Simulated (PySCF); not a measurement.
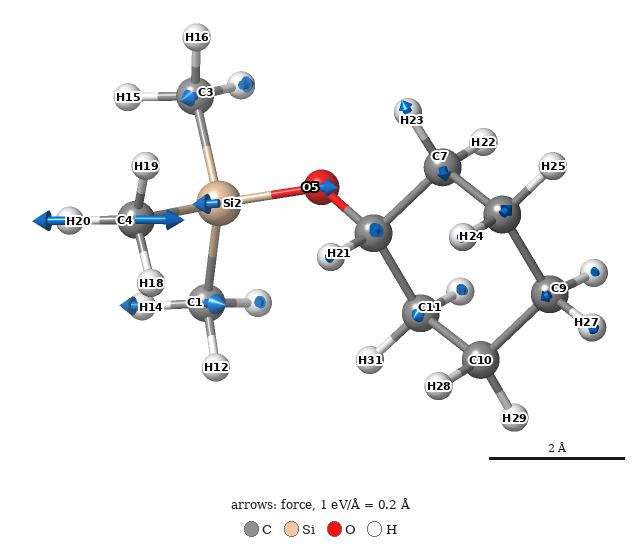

Starting geometry of C₉H₂₀OSi with the computed forces as blue arrows. Style: ball-and-stick. Shown at a tilt.

The start comes from GFN2-xTB. Its atoms were then displaced at random by about 0.01 Å.

Computed with PBE0-D3(BJ)/def2-SVP geometry optimisation, gas phase (PySCF 2.14.0, density-fitted response routines). 

What follows when this structure is relaxed?

Answer. It isn't relaxed: the largest force vector, on a C atom, is 3.71 eV/Å. The final displacements have little in common with the starting forces (cosine between the two patterns 0.02). After 14 geometry steps the energy has fallen by 0.402 eV. The largest move after the best rigid fit is that of an H atom, 0.95 Å. By element the largest moves are H 0.95 Å, C 0.66 Å, O 0.17 Å, Si 0.08 Å. Among the contacts that change: C–H 1.029 → 1.102 Å, O–Si 1.626 → 1.678 Å, C–H 1.051 → 1.102 Å, C–Si 1.926 → 1.878 Å. Bond angles that change, for instance: Si–O–C 130.9° → 124.5°, C–Si–O 113.4° → 109.8°, H–C–H 111.2° → 107.9°. Among other motions, torsion angles change about C–O by about 25°. The run took 8.1 min on 2 threads of Intel(R) Xeon(R) Platinum 8259CL CPU @ 2.50GHz (shared host).
